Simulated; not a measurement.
# MoSeS: vibrational heat capacity

A single layer of MoSeS with a hexagonal cell, 3.2 Å from its lowest to its highest nuclei, a = 3.203 Å in the plane. The phonons behind the curve were computed with PBEsol from force constants that density-functional perturbation theory gave on 6 × 6 × 1 wavevectors.

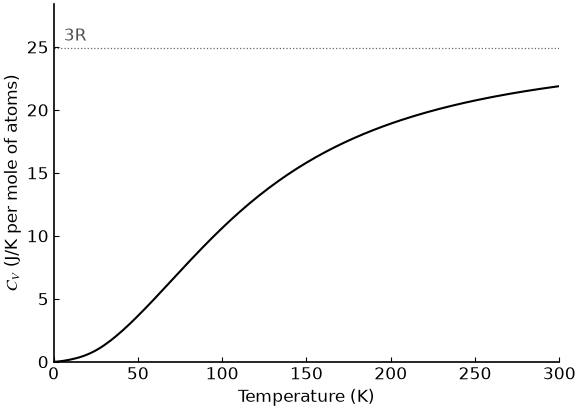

At 300 K the heat capacity is 21.9 J/K per mole of atoms, 88 % of the classical 3R = 24.9. It passes half of the classical value at 115 K. The highest phonon frequency is 442 cm⁻¹, which corresponds to 636 K: far below that temperature the stiffest modes are hardly excited. The calculation is harmonic and at constant volume, so a measured heat capacity at constant pressure lies somewhat higher at high temperature.

The run (DFPT phonons, PBEsol, MoSeS, 3 atoms, k-mesh 12×12×1, cutoff 420 eV, q-mesh 6×6×1) took 7.1 min on 8 threads of Arm Neoverse V1, shared host.
